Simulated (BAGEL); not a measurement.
**CH2AlNO (SMILES O=C=[N][AlH2]): HF/6-311+G(d,p) (density fitting with qzvpp-jkfit)**

What is the vertical electron affinity of CH2AlNO at HF/6-311+G** (density fitting with qzvpp-jkfit)? 

The calculation is run with BAGEL 1.2.2.

5 further runs of the same task are left out: 5 that didn't finish.

### 1 The structure to begin with

The species is CH2AlNO (6 atoms), meant as a singlet with charge 0. As SMILES, `O=C=[N][AlH2]`. The coordinates come from a PBE0-D4/def2-TZVP relaxation.

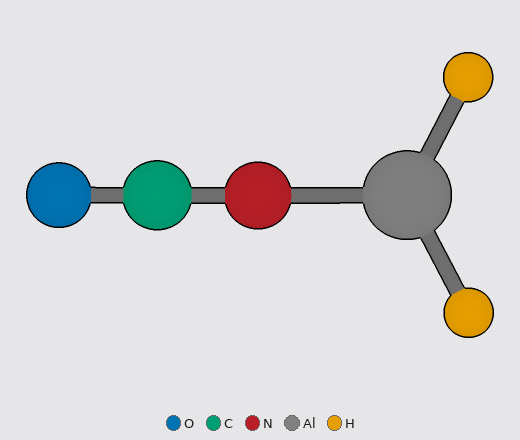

The structure, seen from a chosen angle (oxygen blue, carbon teal, nitrogen red, aluminium grey, hydrogen amber).

### 2 The energy at HF/6-311+G(d,p) (density fitting with qzvpp-jkfit)

The input, job.json:

```json
{ "bagel": [

{
  "title": "molecule",
  "basis": "6-311+gss.json",
  "df_basis": "qzvpp-jkfit",
  "angstrom": true,
  "geometry": [
    { "atom": "O", "xyz": [    1.702300,   -2.146700,    0.966300 ] },
    { "atom": "C", "xyz": [    1.019700,   -1.287700,    0.572500 ] },
    { "atom": "N", "xyz": [    0.319600,   -0.406900,    0.168300 ] },
    { "atom": "Al", "xyz": [   -0.716100,    0.900800,   -0.422500 ] },
    { "atom": "H", "xyz": [   -1.263800,    0.785800,   -1.894800 ] },
    { "atom": "H", "xyz": [   -1.019700,    2.090500,    0.564100 ] }
  ]
},
{ "title": "hf" },
{ "title": "print", "file": "orbitals.molden", "orbitals": true }

]}
```

The basis set 6-311+G** is read from a file made from the Basis Set Exchange's data (not shown).

Started as:

```
$ BAGEL_NUM_THREADS=1 BAGEL job.json > job.out
```

Output:

```text
* using 1 threads per process

  ===============================================================
  ===============================================================

  *** Geometry ***

  { "atom" : "O", "xyz" : [      3.216881,     -4.056675,      1.826042 ] },
  { "atom" : "C", "xyz" : [      1.926954,     -2.433400,      1.081868 ] },
  { "atom" : "N", "xyz" : [      0.603956,     -0.768930,      0.318041 ] },
  { "atom" : "Al", "xyz" : [     -1.353233,      1.702265,     -0.798409 ] },
  { "atom" : "H", "xyz" : [     -2.388236,      1.484947,     -3.580653 ] },
  { "atom" : "H", "xyz" : [     -1.926954,      3.950472,      1.065995 ] },

  Number of auxiliary basis functions:      393

  Since a DF basis is specified, we compute 2- and 3-index integrals:
    o Being stored without compression. Storage requirement is 0.037 GB

  Number of basis functions:      108
  Number of electrons      :       36

    * METHOD: MOLECULE                             0.26

  *** RHF ***

  === Nuclear Repulsion ===
   122.1804583699

      * DIIS with orbital gradients will be used.

  === RHF iteration (6-311+gss.json) ===
      0       -410.08093820          0.02657360           0.08
      1       -410.27804891          0.01725538           0.07
      2       -410.36545303          0.00190835           0.07
      3       -410.36729933          0.00074809           0.08
      4       -410.36754086          0.00013488           0.08
      5       -410.36754802          0.00007755           0.08
      6       -410.36755045          0.00001852           0.08
      7       -410.36755076          0.00000467           0.08
      8       -410.36755079          0.00000246           0.08
      9       -410.36755079          0.00000135           0.08
     10       -410.36755080          0.00000054           0.08
     11       -410.36755080          0.00000021           0.08
     12       -410.36755080          0.00000009           0.08
     13       -410.36755080          0.00000004           0.08
     14       -410.36755080          0.00000001           0.08
    * SCF iteration converged.

    * Permanent dipole moment:
           (    0.580804,    -0.732662,     0.332505) a.u.

    * METHOD: HF                                   1.42

    * METHOD: PRINT                                0.04

  ===============================================================
```

It took 1.9 s on 1 thread of Intel Xeon Platinum 8375C at 2.90GHz (Ice Lake), shared host; peak memory 0.12 GiB.

### 3 The doublet anion, same level

The input, input.json:

```json
{ "bagel": [

{
  "title": "molecule",
  "basis": "6-311+gss.json",
  "df_basis": "qzvpp-jkfit",
  "angstrom": true,
  "geometry": [
    { "atom": "O", "xyz": [    1.702300,   -2.146700,    0.966300 ] },
    { "atom": "C", "xyz": [    1.019700,   -1.287700,    0.572500 ] },
    { "atom": "N", "xyz": [    0.319600,   -0.406900,    0.168300 ] },
    { "atom": "Al", "xyz": [   -0.716100,    0.900800,   -0.422500 ] },
    { "atom": "H", "xyz": [   -1.263800,    0.785800,   -1.894800 ] },
    { "atom": "H", "xyz": [   -1.019700,    2.090500,    0.564100 ] }
  ]
},
{ "title": "uhf", "charge": -1, "nopen": 1 },
{ "title": "print", "file": "orbitals.molden", "orbitals": true }

]}
```

The basis set 6-311+G** is read from a file made from the Basis Set Exchange's data (not shown).

Started as:

```
$ BAGEL_NUM_THREADS=1 BAGEL input.json > input.out
```

Output:

```text
* using 1 threads per process

  ===============================================================
  ===============================================================

  *** Geometry ***

  { "atom" : "O", "xyz" : [      3.216881,     -4.056675,      1.826042 ] },
  { "atom" : "C", "xyz" : [      1.926954,     -2.433400,      1.081868 ] },
  { "atom" : "N", "xyz" : [      0.603956,     -0.768930,      0.318041 ] },
  { "atom" : "Al", "xyz" : [     -1.353233,      1.702265,     -0.798409 ] },
  { "atom" : "H", "xyz" : [     -2.388236,      1.484947,     -3.580653 ] },
  { "atom" : "H", "xyz" : [     -1.926954,      3.950472,      1.065995 ] },

  Number of auxiliary basis functions:      393

  Since a DF basis is specified, we compute 2- and 3-index integrals:
    o Being stored without compression. Storage requirement is 0.037 GB

  Number of basis functions:      108
  Number of electrons      :       36

    * METHOD: MOLECULE                             0.27

  *** Open-shell HF ***

  === Nuclear Repulsion ===
   122.1804583699

      * DIIS with orbital gradients will be used.

  === UHF iteration (6-311+gss.json) ===
      0       -409.80965438          0.06128534           0.14
      1       -410.04981065          0.05678830           0.13
      2       -410.24599643          0.03270250           0.14
      3       -410.34653328          0.00346007           0.13
      4       -410.35239230          0.00234117           0.14
      5       -410.35424157          0.00075207           0.14
      6       -410.35484054          0.00039034           0.13
      7       -410.35498229          0.00018795           0.14
      8       -410.35509255          0.00007360           0.14
      9       -410.35512395          0.00003396           0.14
     10       -410.35513983          0.00001442           0.14
     11       -410.35514578          0.00000698           0.14
     12       -410.35514845          0.00000441           0.14
     13       -410.35514948          0.00000396           0.13
     14       -410.35515036          0.00000245           0.14
     15       -410.35515089          0.00000178           0.13
     16       -410.35515120          0.00000105           0.14
     17       -410.35515124          0.00000046           0.13
     18       -410.35515123          0.00000024           0.13
     19       -410.35515124          0.00000011           0.13
     20       -410.35515124          0.00000009           0.13
     21       -410.35515124          0.00000003           0.14
     22       -410.35515124          0.00000001           0.13
    * SCF iteration converged.

    * S^2 (UHF) is 0.7618

    * Permanent dipole moment:
           (   -1.232171,     1.554167,    -0.705800) a.u.

    * METHOD: UHF                                  3.32

    * METHOD: PRINT                                0.02

  ===============================================================
```

Wall time 3.9 s (1 thread of Intel Xeon Platinum 8375C at 2.90GHz (Ice Lake), shared host); peak memory 0.12 GiB.

### 4 Summary of results

At HF/6-311+G** (density fitting with qzvpp-jkfit):

```
                                         quantity          value
                    singlet CH2AlNO: total energy  -410.36755 Eh
                   singlet CH2AlNO: dipole moment         2.52 D
                     singlet CH2AlNO: HOMO energy      -11.58 eV
                     singlet CH2AlNO: LUMO energy        0.56 eV
                   singlet CH2AlNO: HOMO–LUMO gap       12.14 eV
                      doublet anion: total energy  -410.35515 Eh
                              doublet anion: ⟨S²⟩          0.762
vertical electron affinity (to the doublet anion)      -0.337 eV
```

What this shows: The anion lies 0.34 eV (32.6 kJ/mol) above the neutral: the electron isn't bound at this level, and such a value depends on the basis. Hartree–Fock misses the correlation that binds many anions.
